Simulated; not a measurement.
# Which axis? Three views of PbO₂

PbO₂ in the trigonal space group P3̄m1, a = 3.355 Å and c = 4.312 Å. This is the relaxed structure, by LDA.

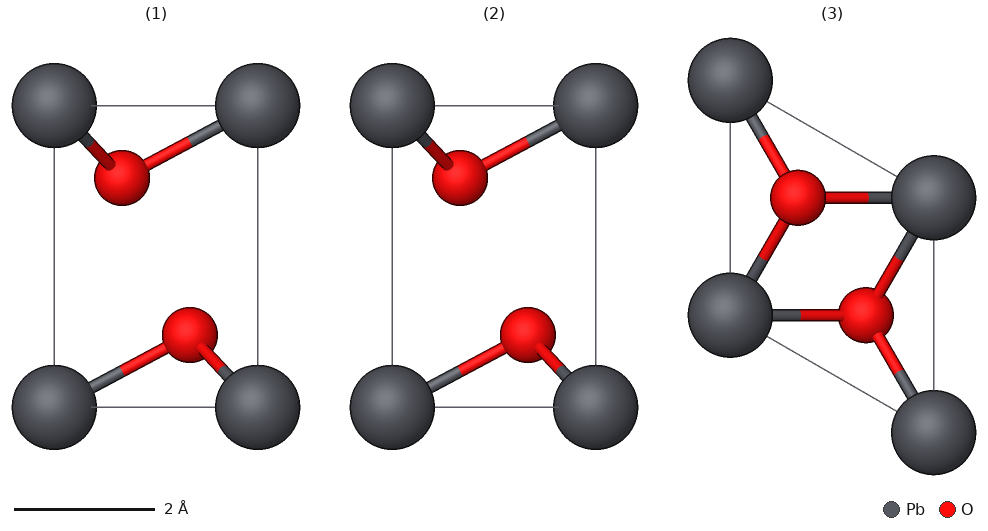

## Exercises

1. Which panel looks down c?

## Answers

1. Panel (3). Down c the outline of a hexagonal cell is a rhombus with angles of 60° and 120°, 3.35 Å on a side. The other two show rectangles of 2.91 by 4.31 Å, since a and b make an angle of 120° and so one of them is seen foreshortened.

Atoms that lie behind one another merge in such a view: the 10 balls drawn show at 6 places down a, 6 places down b and 6 places down c.

This arrangement was built for the calculation; it isn't taken from a measured crystal.

Cost of the run (cell relaxation, LDA, PbO2, 3 atoms, k-mesh 12×12×8, cutoff 420 eV): 8.8 s of wall time on 2 threads of Arm Neoverse V2, shared host.
